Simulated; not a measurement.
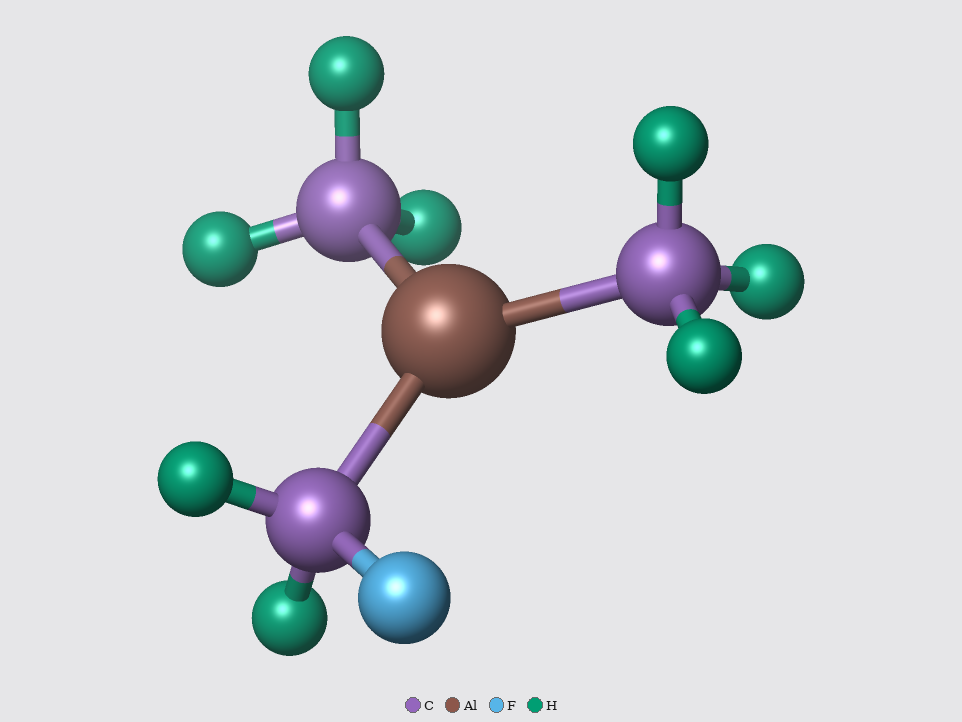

Starting geometry of the run.

Input:

```yaml
crystal:
  periodic: [false, false, false]
  atoms:
    - {symbol: C, position_ang: [-1.806333, -0.350410, -0.690054]}
    - {symbol: Al, position_ang: [-0.013972, -0.041048, 0.011390]}
    - {symbol: C, position_ang: [1.019674, -1.440073, 0.905630]}
    - {symbol: C, position_ang: [0.828202, 1.749762, -0.179821]}
    - {symbol: F, position_ang: [-0.007899, 2.654695, -0.850622]}
    - {symbol: H, position_ang: [-2.494411, -0.657741, 0.104914]}
    - {symbol: H, position_ang: [-2.219636, 0.541055, -1.166976]}
    - {symbol: H, position_ang: [-1.808795, -1.160327, -1.427489]}
    - {symbol: H, position_ang: [1.963755, -1.082452, 1.324591]}
    - {symbol: H, position_ang: [0.446321, -1.898231, 1.718493]}
    - {symbol: H, position_ang: [1.257726, -2.250167, 0.206863]}
    - {symbol: H, position_ang: [1.775660, 1.705294, -0.734706]}
    - {symbol: H, position_ang: [1.080206, 2.195144, 0.792685]}
basis:
  gaussian: {orbitals: def2-SVP}
hamiltonian: {xc: {name: r2SCAN}, dispersion: d3bjatm}
md: {timestep: 0.5 fs, n_steps: 50, ensemble: nvt_nose_hoover, temperature: 700, initial_velocities: maxwell_boltzmann, seed: 469}
```

It was started with:

```sh
dft run in.yaml --threads 4 --pin off --events-out ev --progress --plain --max-ram 10444MiB
```

Output (its end):

```
mean field -12544.35963088 eV, -460.9967135626 hartree, gradient 8.9e-6 eV, S^2 0.000000; 1 other end points of the search recorded, 0 dependent functions left out
the calculation of the forces begins
reference -12544.35964247 eV, -460.9967139886 hartree; 24, 24 occupied and 90, 90 virtual orbitals, 1279 factors
md step    50: t =    25.00 fs  T =   529.2 K  F+E_penalty+E_count = -12544.42206017 eV  E_kin = 0.752460 eV  conserved = -12543.68362092 eV  (29 SCF iters)
Total energy: -12544.42207176 eV, -460.9990082224 hartree
Atom 0 at    -1.844728    -0.264811    -0.745848 Å, force     0.804564    -0.482200     0.223689 eV/Å
Atom 1 at    -0.006034    -0.031001     0.052188 Å, force    -0.200461    -0.646678     0.101845 eV/Å
Atom 2 at     1.087557    -1.534570     0.887414 Å, force    -1.036779     1.349790     1.627553 eV/Å
Atom 3 at     0.816406     1.828548    -0.053223 Å, force    -1.323015     0.049016    -0.038165 eV/Å
Atom 4 at    -0.030298     2.569110    -0.949570 Å, force     0.368355    -0.278187     0.583786 eV/Å
Atom 5 at    -2.544248    -0.780697    -0.072907 Å, force    -0.064610     0.175038     0.412668 eV/Å
Atom 6 at    -2.217742     0.727725    -0.977546 Å, force    -0.371988     0.498241    -0.105146 eV/Å
Atom 7 at    -1.951959    -0.876902    -1.660040 Å, force     0.435362     0.139359    -0.129868 eV/Å
Atom 8 at     2.113355    -1.177457     0.835241 Å, force     0.696112    -0.209755    -0.190734 eV/Å
Atom 9 at     0.926254    -1.732413     2.010391 Å, force    -0.054550     0.467812    -1.250161 eV/Å
Atom 10 at     0.955794    -2.500823     0.435531 Å, force     0.086621    -0.767708    -0.650940 eV/Å
Atom 11 at     1.800197     1.838393    -0.506639 Å, force     0.806558    -0.084577    -0.249385 eV/Å
Atom 12 at     0.918039     2.406126     0.900619 Å, force    -0.146169    -0.210150    -0.335144 eV/Å
Dipole moment:     0.178591    -0.246228     0.223798 e Å
```

Self-consistency was reached.

The run behind this (13 atoms in its input) took 84 s on 4 threads of Arm Neoverse V2. The host was shared with other jobs. The program was a development build.
